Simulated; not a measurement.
# WS2 (layered bulk) (P6_3/mmc): band gap by G0W0 on PBEsol

Wanted: the gap of WS2 (layered bulk) (P6_3/mmc) with a many-body correction, and the time that it takes.

Main program and level: unnamed code; PBEsol, then G0W0 on it, plane waves, PAW.

### 1. The structure

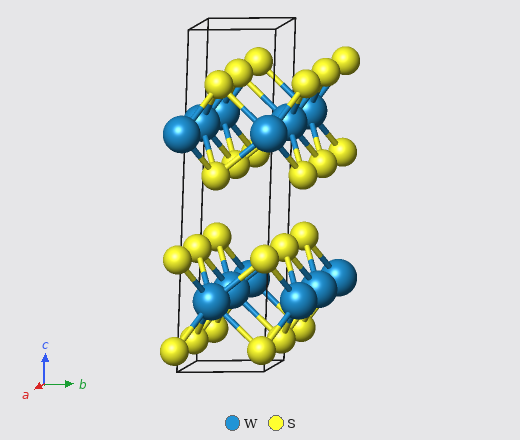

Start, viewed slightly off an axis; tungsten blue, sulfur yellow. 3×2×1 cells are drawn.

The structure was relaxed with PBEsol-D3(BJ). The runs that relaxed it are not among those shown. Spin-orbit coupling is left out unless a step names it.

The logs state that the PAW files were generated under PBE.

### 2. Bands along the symmetry lines

Levels along a band path and on the mesh show where this functional puts the band edges.

This step: DFT, PBEsol, plane waves, PAW; PAW set soft_1.

Input file input.yaml:

```yaml
crystal:
  lattice:
    - [3.1149875803, 0.0, 0.0]
    - [-1.5574937902, 2.697658377, 0.0]
    - [0.0, 0.0, 11.7767699793]
  atoms:
    - { symbol: W, position: [0.3333333333, 0.6666666667, 0.25] }
    - { symbol: S, position: [0.6666666667, 0.3333333333, 0.3835053407] }
    - { symbol: S, position: [0.6666666667, 0.3333333333, 0.1164946593] }
    - { symbol: W, position: [0.6666666667, 0.3333333333, 0.75] }
    - { symbol: S, position: [0.3333333333, 0.6666666667, 0.8835053407] }
    - { symbol: S, position: [0.3333333333, 0.6666666667, 0.6164946593] }
kpoints:
  mp_grid: { grid: [12, 12, 2] }
  band_path:
    path:
      - [[0.0, 0.0, 0.0], [0.5, 0.0, 0.0], [0.33333333, 0.33333333, 0.0], [0.0, 0.0, 0.0], [0.0, 0.0, 0.5], [0.5, 0.0, 0.5], [0.33333333, 0.33333333, 0.5], [0.0, 0.0, 0.5]]
      - [[0.5, 0.0, 0.5], [0.5, 0.0, 0.0]]
      - [[0.33333333, 0.33333333, 0.5], [0.33333333, 0.33333333, 0.0]]
    npoints: 10
hamiltonian:
  xc: pbesol
  pseudopotentials: { kind: paw, paw: { folder: soft_1 }, xc_functional: pbe }
scf:
  occupations: { method: fermi_dirac, width: 0.02 }
  n_extra_bands: 6
output:
  eigenvalues: true
  write_density: true
  write_potential: true
  elf: true
  volumetric_format: npy
```

Started as:

```
dft run input.yaml --threads 3 --pin off --max-ram 92160MiB --backend cuda --events-out ev --progress --plain --runs-dir out --devices 1 --max-vram 13GiB
```

Numbers of over 12 decimals in the logs are rounded to 6 here.

The program printed:

```text
scf.n_extra_bands = 6 over 26 filled bands (N_el = 52.0): the run solves 32 bands
GPUs: using 1 of 1 available (devices: 1).
Engine: dft, x86_64-unknown-linux-gnu
Pseudopotentials: kind: paw
Pseudopotential: W, paw, valence charge 14, recommended cutoff 420 eV (normal), soft_1/W.paw
Pseudopotential: S, paw, valence charge 6, recommended cutoff 420 eV (normal), soft_1/S.paw
Functional definition: PBEsol
  exchange = pbesol_x
  correlation = pbesol_c
device memory: the entry about to start is reckoned to put 2.5 GiB on a device that reports 49.3 GiB free (of which the cap on the GPU budget leaves the run 13.0 GiB)
GPU FFT provider: cuFFT
GPU libraries: cuBLAS 13.8.2, cuFFT 12.4.0, cuSOLVER 12.3.4
Crystal: 6 atoms, lattice volume = 98.962 Å³
Basis set: ecut = 420 eV, 1923 PW (Γ)
Bands: 32, of which v1, the nominal top of the filled ones, is band 26 counted from 1 (25 counted from 0)
Symmetry: 24 space group operations
Space group: P63/mmc (ITA 194), of the structure as read, at distance tolerance 4.6e-5 Å
k-points: 38 of 288
Non-local potential: W, projectors of the file, l = 0: 3, l = 1: 2, l = 2: 2, l = 3: 1
Non-local potential: S, projectors of the file, l = 0: 2, l = 1: 2, l = 2: 1
PAW form: soft (Blöchl's): semilocal exchange-correlation on the pseudo side does not see the compensation charge
PAW frozen core: W, regenerated for the run's functional, and the local potential with it (the file was generated under x = pbe(κ = 0.804, μ = 0.219515), c = pbe(β = 0.066725))
PAW frozen core: S, regenerated for the run's functional, and the local potential with it (the file was generated under x = pbe(κ = 0.804, μ = 0.219515), c = pbe(β = 0.066725))
PAW one-centre angular grid: W, 590 points (default); XC on 64 Gauss nodes
PAW one-centre angular grid: S, 110 points (default); XC on 64 Gauss nodes
Initial density: superposition of atomic densities (chi_scale 0.1, normalization cell, long waves kept (reshape's long-wave potential 0.02 eV rms))
Initial wavefunctions: pseudopotential atomic-orbital guess
GPU buffer pool allocated for 46080 grid points (all kernels)
GPU transforms: local potential and band sums: pruned to the plane-wave sphere, on 24×24×80
Functional: x = pbesol(κ = 0.804, μ = 0.123457), c = pbesol(β = 0.046)
SCF iter   1: F=—  HF=-24061.087633 eV  |F-HF|=—  |Δ(HF+E_count)|=         —  Δρ=4.26e-2  dr2=3.56e0  ethr=3.10e-3  ⟨swp⟩=9.6  Hψ=7146  notcnv=0
preconditioner: auto → Resta (q_TF=auto, 2.451 Å⁻¹)  ε∞=7.6  [insulator: Δε(μ)=0.603 eV  Ē_g=8.707 eV  σ=0.020 eV  W_gap=1.00  n_scr=26 (ndim 8)  ℏωp=22.4 eV  f_vac=0.000  D(μ)=0.00/eV (n_scr^D=0)  ε∞_Penn≈7.6]
SCF iter   2: F=—  HF=-24060.362210 eV  |F-HF|=—  |Δ(HF+E_count)|=   7.25e-1  Δρ=2.47e-2  dr2=9.86e-1  ethr=3.10e-3  ⟨swp⟩=3.1  Hψ=2140  notcnv=0
SCF iter   3: F=—  HF=-24060.097966 eV  |F-HF|=—  |Δ(HF+E_count)|=   2.64e-1  Δρ=6.05e-3  dr2=6.61e-2  ethr=1.90e-3  ⟨swp⟩=2.9  Hψ=2153  notcnv=0
SCF iter   4: F=—  HF=-24060.088401 eV  |F-HF|=—  |Δ(HF+E_count)|=   9.57e-3  Δρ=2.68e-3  dr2=8.00e-3  ethr=1.27e-4  ⟨swp⟩=3.2  Hψ=2335  notcnv=0  defer=19
SCF iter   5: F=—  HF=-24060.088733 eV  |F-HF|=—  |Δ(HF+E_count)|=   3.32e-4  Δρ=5.72e-4  dr2=1.11e-3  ethr=1.54e-5  ⟨swp⟩=2.2  Hψ=2008  notcnv=0  defer=19
SCF iter   6: F=—  HF=-24060.088765 eV  |F-HF|=—  |Δ(HF+E_count)|=   3.15e-5  Δρ=1.88e-4  dr2=4.24e-5  ethr=2.13e-6  ⟨swp⟩=2.0  Hψ=1734  notcnv=0  defer=19
SCF iter   7: F=—  HF=-24060.088920 eV  |F-HF|=—  |Δ(HF+E_count)|=   1.56e-4  Δρ=4.38e-5  dr2=2.30e-6  ethr=8.16e-8  ⟨swp⟩=2.0  Hψ=1852  notcnv=0  defer=19
SCF iter   8: F=-24060.088923 eV  HF=-24060.088922 eV  |F-HF|=4.21e-8  |Δ(HF+E_count)|=   2.09e-6  Δρ=5.81e-6  dr2=3.50e-8  ethr=1.92e-10  ⟨swp⟩=5.8  Hψ=5504  notcnv=0
SCF 1 converged in 8 iterations: F = -24060.088923 eV  dr2 = 3.50e-8
  greatest PAW one-centre occupation: 0.999 electrons in one spin orbital (limit 2), on the W atom at site 3 (counted from 0), in its partial waves of l = 0
device memory: the entry about to start is reckoned to put 1.7 GiB on a device that reports 48.6 GiB free (of which the cap on the GPU budget leaves the run 13.0 GiB)
NSCF: frozen V_eff on 93 k-points
SCF converged after 8 iterations
Free energy (F): -24060.088923 eV
Harris-Foulkes:  -24060.088922 eV  (|F-HF|=4.21e-8)
Internal energy: -24060.088923 eV  (E = F + TS)
E sigma→0 (E₀):  -24060.088923 eV
Fermi energy:    13.291425 eV
--- Per-component energies (eV) ---
  E_band       = -317.849736
  E_kinetic    = 1274.565357
  E_local      = -3030.853512  (includes V_loc(G=0)·N_el)
  E_nonlocal   = 94.007044
  E_hartree    = 1254.875592
  E_xc         = -887.800445
  E_vxc        = -797.859307  (∫ρ·V_xc dr)
  E_paw        = -19271.705682  (= ΣΔE_a)
  E_vpaw       = -367.460100  (= ΣTr[D̂ρ^β])
  E_aug_tail   = 0.000308  (compensation charges beyond the density's cutoff)
  E_ewald      = -3493.869098
  E_core_change = 0.691513  (= ΣΔE_core)
  E_smearing   = -0.000000  (= −TS)
  E_closure    = -0.000000  (closes the sum)
  Σ components = -24060.088923   (vs F -24060.088923, Δ=0.00e0)
--- Band table (eV; the first three rows and the last of 38) ---
  k-point 0: bands = [... 22 lower, 10.6946, 11.3822, 11.7139, 12.9788, 15.1831, 15.1831, 15.2008, 15.2008, ... 2 higher]
  k-point 1: bands = [... 22 lower, 10.6437, 10.6437, 12.6680, 12.6680, 15.1732, 15.1732, 15.1732, 15.1732, ... 2 higher]
  k-point 2: bands = [... 22 lower, 10.6763, 11.4146, 11.7946, 12.6787, 15.0501, 15.0977, 15.1030, 15.1701, ... 2 higher]
  k-point 37: bands = [... 22 lower, 9.6195, 9.6195, 12.1126, 12.1126, 14.2429, 14.2429, 15.2483, 15.2483, ... 2 higher]
```

The job ended after 7.8 s (1 × NVIDIA H100 80GB HBM3 (shared by 6 runs) with 3 threads of AMD EPYC 7R13 (Zen 3), shared host; peak memory 0.91 GiB).

This step gave:

```yaml
filled_bands: 26
gap: 0.6610 eV
valence_top_at: Γ
conduction_bottom_at: k = (0.167, 0.167, 0.000)
least_direct_gap: 1.922 eV
```

Over mesh and path the gap is 0.661 eV, from k = Γ to k = (0.167, 0.167, 0.000). The least direct gap found is 1.922 eV, at k = (0.333, 0.333, 0.000).

Electronic bands along the path, in eV, zero at the top of the highest nominally filled band:

```tsv
point	band 23	band 24	band 25	band 26	band 27	band 28	band 29	band 30
Γ	-2.28	-1.60	-1.26	0.00	2.20	2.20	2.22	2.22
M	-2.15	-2.01	-1.78	-1.71	2.30	2.38	2.42	2.92
K	-3.00	-3.00	-1.01	-0.66	1.26	1.26	1.51	3.17
Γ	-2.28	-1.60	-1.26	0.00	2.20	2.20	2.22	2.22
A	-2.34	-2.34	-0.31	-0.31	2.19	2.19	2.19	2.19
L	-1.96	-1.96	-1.83	-1.83	2.33	2.33	2.73	2.73
H	-3.36	-3.36	-0.87	-0.87	1.26	1.26	2.27	2.27
A	-2.34	-2.34	-0.31	-0.31	2.19	2.19	2.19	2.19
jump to L	-1.96	-1.96	-1.83	-1.83	2.33	2.33	2.73	2.73
M	-2.15	-2.01	-1.78	-1.71	2.30	2.38	2.42	2.92
jump to H	-3.36	-3.36	-0.87	-0.87	1.26	1.26	2.27	2.27
K	-3.00	-3.00	-1.01	-0.66	1.26	1.26	1.51	3.17
```

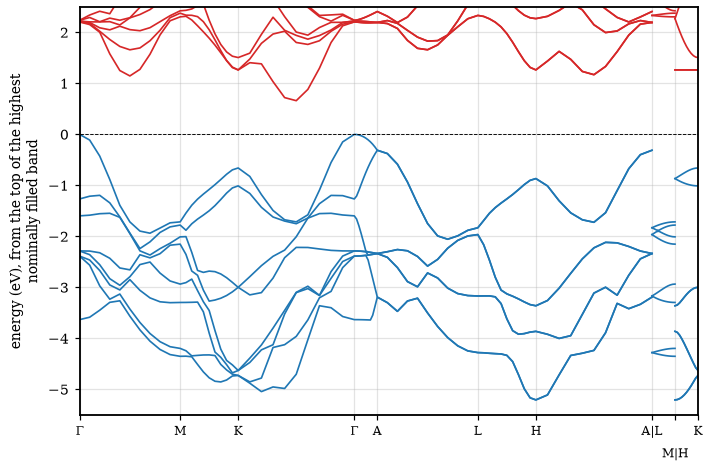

Electronic bands along the path; lines of filled and empty bands in two colours.

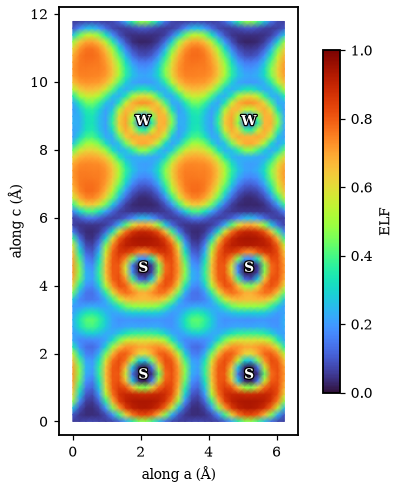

ELF in the ac plane at fractional y = 0.333, with atoms of S and W within 0.2 Å of it. It is the smooth field of the valence electrons, not physical close to the nuclei.

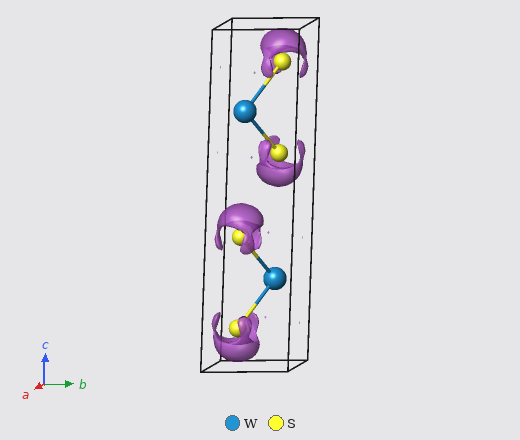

Surface of ELF = 0.85.

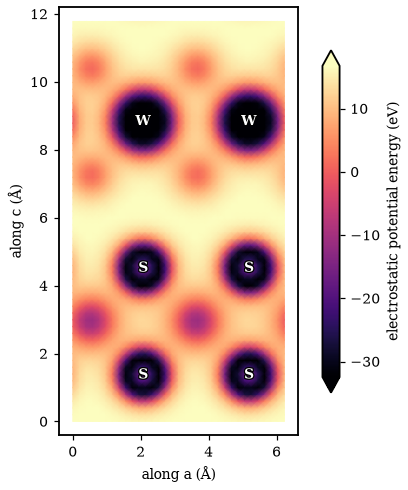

Electrostatic potential energy in the ac plane at fractional y = 0.333, with atoms of S and W within 0.2 Å of it. With pseudopotentials it is smooth inside the atoms' cores, unlike the true potential.

### 3. G0W0 on the 9×9×2 mesh

G0W0 replaces the xc potential by a self-energy built once from the orbitals of the start. Levels are corrected in the window of bands that the input names, at points of the mesh.

This step: G0W0 on PBEsol, plane waves, PAW; PAW set soft_1.

input.yaml, the sections that differ from step 2:

```yaml
kpoints:
  mp_grid: { grid: [9, 9, 2] }
scf:
  occupations: { method: fixed }
gw:
  n_empty_bands: 412
  ecut_chi: 150.0
  qp_bands: [v2, c2]
  qp_kpoints: band_edges
  screening: { model: contour_deformation }
# crystal, hamiltonian: as in step 2
# output: removed
```

The program printed:

```text
GPUs: using 1 of 1 available (devices: 1).
[...]
GPU FFT provider: cuFFT
GPU libraries: cuBLAS 13.8.2, cuFFT 12.4.0, cuSOLVER 12.3.4
Crystal: 6 atoms, lattice volume = 98.962 Å³
Basis set: ecut = 420 eV, 1923 PW (Γ)
Bands: 32, of which v1, the nominal top of the filled ones, is band 26 counted from 1 (25 counted from 0)
Symmetry: 24 space group operations
[...]
k-points: 24 of 162
[...]
GPU buffer pool allocated for 46080 grid points (all kernels)
[...]
SCF iter   1: F=—  HF=-24061.088062 eV  |F-HF|=—  |Δ(HF+E_count)|=         —  Δρ=4.27e-2  dr2=3.55e0  ethr=3.10e-3  ⟨swp⟩=5.0  Hψ=3674  notcnv=0  defer=32
[...]
SCF iter   8: F=-24060.088632 eV  HF=-24060.088632 eV  |F-HF|=7.20e-9  |Δ(HF+E_count)|=   1.90e-6  Δρ=5.82e-6  dr2=5.23e-8  ethr=1.92e-10  ⟨swp⟩=6.8  Hψ=4119  notcnv=0
SCF 1 converged in 8 iterations: F = -24060.088632 eV  dr2 = 5.23e-8
[...]
NSCF: frozen V_eff on 24 k-points, pencils in batches of 32, up to order 128
the band table was solved once the SCF had ended and its energy, with any forces and stress, was formed, with the checks that follow a solve (3198 applications of the Hamiltonian). They found nothing against the state; the energy, forces and stress were not computed again (output.eigenvalues in the input reference)
[...]
NSCF: frozen V_eff on 24 k-points
G₀W₀ screening: q 1/24
[... further progress lines ...]
[...]
SCF converged after 8 iterations
Free energy (F): -24060.088632 eV
[...]
Internal energy: -24060.088632 eV  (E = F + TS)
E sigma→0 (E₀):  -24060.088632 eV
Fermi energy:    12.978758 eV
[...]
--- Band table (eV; the first three rows and the last of 24) ---
  k-point 0: bands = [... 22 lower, 10.6946, 11.3821, 11.7139, 12.9788, 15.1832, 15.1832, 15.2008, 15.2008, ... 2 higher]
  k-point 1: bands = [... 22 lower, 10.6438, 10.6438, 12.6680, 12.6680, 15.1732, 15.1732, 15.1732, 15.1732, ... 2 higher]
  k-point 2: bands = [... 22 lower, 10.6424, 11.4298, 11.7668, 12.4620, 14.8887, 14.9651, 15.0518, 15.1842, ... 2 higher]
  k-point 23: bands = [... 22 lower, 9.6195, 9.6195, 12.1127, 12.1127, 14.2429, 14.2429, 15.2483, 15.2483, ... 2 higher]
--- G₀W₀: contour deformation, 8 samples at zero and on the imaginary axis and 2 off it, 162 q-points, 412 empty bands' worth ---
  eigenvalues of the whole cell's RPA ε∞ on this k-mesh (on a slab, of 1 + 4πα/V) = 7.8085, 14.1479, 14.1479; static W/v taken at q = 0 is 0.085312
  bands read: the sum over 438 bands ends inside a degenerate multiplet in 2 slots, whose members it reads at an even weight; the widest, k=1: bands 437 to 440 (counted from 1) at 2/4 each
  gw.qp_kpoints: band_edges: 14 of 24 stored k-points solved, in 1 pass; an edge of the gap read off the rows below is read off those points alone
    valence top: of the k-points left out ik 11 came nearest to being solved in a further pass, in band 25 (counted from 1, as in the quasiparticle table): it holds the edge there only if its correction is more favourable than any solved in that band by at least 1.232 eV; those differ by 0.344 eV
    conduction bottom: of the k-points left out ik 19 came nearest to being solved in a further pass, in band 28 (counted from 1, as in the quasiparticle table): it holds the edge there only if its correction is more favourable than any solved in that band by at least 0.568 eV; those differ by 0.148 eV
    ik  band        ε_KS         Σx   Σc(E_QP)       V_xc       Z   E_QP_lin       E_QP  E_QP is
     0    25     11.7139   -18.8633     1.7757   -16.5993  0.7643    11.2225    11.2255  root
     0    26     12.9788   -19.5016     0.2816   -19.0507  0.7634    12.8093    12.8095  root
     0    27     15.1832   -13.9204    -4.1168   -18.2483  0.7521    15.3950    15.3943  root
     0    28     15.1832   -13.9204    -4.1168   -18.2483  0.7521    15.3950    15.3943  root
     1    25     12.6680   -19.2984     0.6167   -18.4571  0.7640    12.4429    12.4433  root
     1    26     12.6680   -19.2984     0.6167   -18.4571  0.7640    12.4429    12.4433  root
     1    27     15.1732   -13.7851    -4.3176   -18.4029  0.7621    15.4748    15.4735  root
     1    28     15.1732   -13.7851    -4.3176   -18.4029  0.7621    15.4748    15.4735  root
     2    25     11.7668   -18.9366     1.7679   -16.6830  0.7642    11.2781    11.2811  root
     2    26     12.4620   -19.2472     0.5389   -18.5239  0.7628    12.2773    12.2776  root
     2    27     14.8887   -13.8187    -4.1824   -18.2209  0.7572    15.1092    15.1084  root
     2    28     14.9651   -13.9315    -4.0668   -18.2189  0.7557    15.1864    15.1857  root
     3    25     12.3283   -19.2631     0.7790   -18.2539  0.7627    12.0977    12.0981  root
     3    26     12.3283   -19.2631     0.7790   -18.2539  0.7627    12.0977    12.0981  root
     3    27     15.0022   -13.8192    -4.2645   -18.3359  0.7593    15.2553    15.2544  root
     3    28     15.0022   -13.8192    -4.2645   -18.3359  0.7593    15.2553    15.2544  root
     4    25     11.2469   -18.9689     1.1369   -17.6503  0.7547    11.0648    11.0653  root
     4    26     11.4074   -19.1215     1.1008   -17.8251  0.7563    11.2114    11.2119  root
     4    27     14.1530   -13.4492    -4.0035   -17.6869  0.7689    14.3878    14.3872  root
     4    28     14.6626   -14.2954    -4.1028   -18.6589  0.7594    14.9242    14.9233  root
     6    25     10.7949   -19.7056     1.8703   -17.4621  0.7574    10.4197    10.4217  root
     6    26     11.0368   -19.0170     1.3430   -17.4664  0.7548    10.8286    10.8292  root
     6    27     14.4376   -13.8435    -4.2530   -18.3786  0.7653    14.7208    14.7197  root
     6    28     14.7574   -15.3183    -4.4252   -20.0814  0.7561    15.0971    15.0953  root
    10    25     11.5370   -19.0559     1.8550   -16.7187  0.7614    11.0518    11.0548  root
    10    26     11.7062   -19.1712     0.9201   -18.0554  0.7585    11.5101    11.5105  root
    10    27     14.1220   -13.4423    -3.8636   -17.5185  0.7684    14.3352    14.3347  root
    10    28     14.7678   -13.9821    -4.1877   -18.4294  0.7601    15.0283    15.0274  root
    12    25     11.1458   -19.5180     1.3002   -17.9989  0.7545    10.9261    10.9269  root
    12    26     11.2393   -19.5575     1.2318   -18.1345  0.7545    11.0475    11.0480  root
    12    27     13.7658   -13.3599    -3.8213   -17.4218  0.7732    14.0070    14.0064  root
    12    28     14.8117   -14.3434    -4.3751   -19.0231  0.7588    15.1178    15.1164  root
    13    25     11.2149   -19.5454     1.2763   -18.0575  0.7547    11.0026    11.0032  root
    13    26     11.2149   -19.5454     1.2763   -18.0575  0.7547    11.0026    11.0032  root
    13    27     14.2542   -13.8065    -4.0354   -18.1106  0.7688    14.5237    14.5229  root
    13    28     14.2542   -13.8065    -4.0354   -18.1106  0.7688    14.5237    14.5229  root
    18    25     11.3237   -19.2177     1.0983   -17.9289  0.7565    11.1328    11.1332  root
    18    26     11.4140   -19.3622     1.1172   -18.0338  0.7581    11.2023    11.2028  root
    18    27     13.8903   -13.5407    -3.8407   -17.6325  0.7737    14.1421    14.1414  root
    18    28     14.9857   -12.6725    -4.5390   -17.5711  0.7737    15.3471    15.3453  root
[...]
21    25     11.7554   -18.7847     0.7505   -17.8580  0.7638    11.5788    11.5791  root
    21    26     11.7554   -18.7847     0.7505   -17.8580  0.7638    11.5788    11.5791  root
    21    27     14.6826   -15.3004    -4.1612   -19.7585  0.7606    14.9807    14.9795  root
    21    28     14.6826   -15.3004    -4.1612   -19.7585  0.7606    14.9807    14.9795  root
    22    25     11.9701   -18.4494     0.5039   -17.7913  0.7665    11.8156    11.8159  root
    22    26     12.3210   -19.1234     0.3443   -18.6420  0.7663    12.1837    12.1839  root
    22    27     14.2426   -15.8554    -3.9477   -20.1272  0.7652    14.5679    14.5667  root
    22    28     14.2426   -15.8554    -3.9477   -20.1272  0.7652    14.5679    14.5667  root
    23    25     12.1127   -18.6383     0.4146   -18.0790  0.7668    11.9679    11.9681  root
    23    26     12.1127   -18.6383     0.4146   -18.0790  0.7668    11.9679    11.9681  root
    23    27     14.2429   -15.8637    -3.9480   -20.1359  0.7652    14.5682    14.5671  root
    23    28     14.2429   -15.8637    -3.9480   -20.1359  0.7652    14.5682    14.5671  root
```

It took 99 s on 1 × NVIDIA H100 80GB HBM3 (shared by 6 runs) with 3 threads; peak memory 2.3 GiB.

Numbers from this step:

* bands summed: 438
* RPA ε∞ on this mesh (eigenvalues): 7.809, 14.15, 14.15
* plane waves in the screening matrix: 413
* q-points in the mesh: 162
* G0W0 gap over the corrected points: 1.197 eV
* k of the valence top: 0, 0, 0
* k of the conduction bottom: 0.1111, 0.2222, 0
* starting gap on the mesh: 0.7871 eV
* Z at the valence top: 0.7634
* Z at the conduction bottom: 0.7732
* least direct G0W0 gap over the corrected points: 2.383 eV

Over 14 of 24 irreducible mesh points the G0W0 gap is 1.197 eV, from k = Γ to k = (0.111, 0.222, 0.000). The PBEsol gap of this run on the mesh is 0.787 eV. The two states that bound the G0W0 gap lie that far apart at the start, so the correction of the gap is 1.197 − 0.787 = +0.410 eV. The start of this run differs from the step before in mesh (12×12×2 and 9×9×2).

Labels follow the order of the start: v1 is the top filled band, c1 the lowest empty one; levels that stay degenerate share a row, the window can cut a multiplet, doubted levels are not marked in this list, bands outside the window were not corrected, and the list may be a part of the corrected levels. Levels before and after the correction, in eV, zero at the valence-band top of each column:

```tsv
	conduction bottom	valence top
Kohn-Sham	0.79	0.00
G0W0	1.20	0.00
```

```tsv
	level	occupation	energy (eV)
Kohn-Sham	Γ v2	2	-1.265
Kohn-Sham	Γ v1	2	0.000
Kohn-Sham	Γ c1-c2	0	2.204
Kohn-Sham	(0.111 0.222 0) v2	2	-1.833
Kohn-Sham	(0.111 0.222 0) v1	2	-1.740
Kohn-Sham	(0.111 0.222 0) c1	0	0.787
Kohn-Sham	(0.111 0.222 0) c2	0	1.833
G0W0	Γ v2	2	-1.584
G0W0	Γ v1	2	0.000
G0W0	Γ c1-c2	0	2.585
G0W0	(0.111 0.222 0) v2	2	-1.883
G0W0	(0.111 0.222 0) v1	2	-1.761
G0W0	(0.111 0.222 0) c1	0	1.197
G0W0	(0.111 0.222 0) c2	0	2.307
```

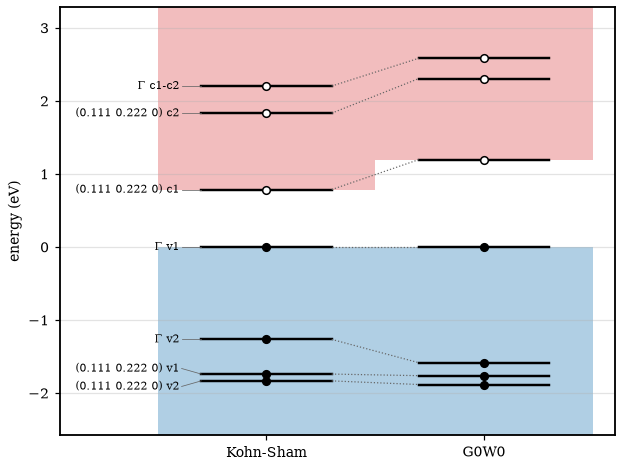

Levels before and after the correction. Shaded: valence and conduction bands. Filled marks are occupied levels, open marks empty ones.

The parts of the quasiparticle energy for the two states that bound the G0W0 gap, in eV on the run's own scale (QP = start + Σx + Σc − Vxc, with Σc at the quasiparticle energy):

```tsv
edge	k	band	start	Σx	Σc	Vxc	Z	QP
valence top	Γ	26	12.979	−19.502	0.282	−19.051	0.763	12.809
conduction bottom	(0.111, 0.222, 0.000)	27	13.766	−13.360	−3.821	−17.422	0.773	14.006
```

(Continued in part 2 of 2.)

[Paths, hosts, dates, memory and timing lines, banners, echoed tables and standing remarks are left out of the program output.]

[Logs are printed without paths, hosts, clocks, repeated set-up lines and the standing remarks that a program may print on its own settings, such as how far it seeks lower states.]

[Runs of the session that timed out or met a known fault of the program may be left out.]

[Cells called generated may have been cut or substituted from an entry of the Crystallography Open Database or the Materials Project.]

[Hosts, paths, dates, database ids (printed as entryN), source tags and the programs' standing remarks are cut or masked in the printed files.]

[Where an RPA ε∞ is given, it is that of the G0W0 mesh and is not shown converged in it. Names of k-points follow the symmetry that the program found, which can be lower than the space group named. Band edges on a path are those of the sampled points; other points can move an edge, and change direct to indirect where valleys lie close.]

[Hybrid gaps are those of their k-mesh and are not shown converged in it.]
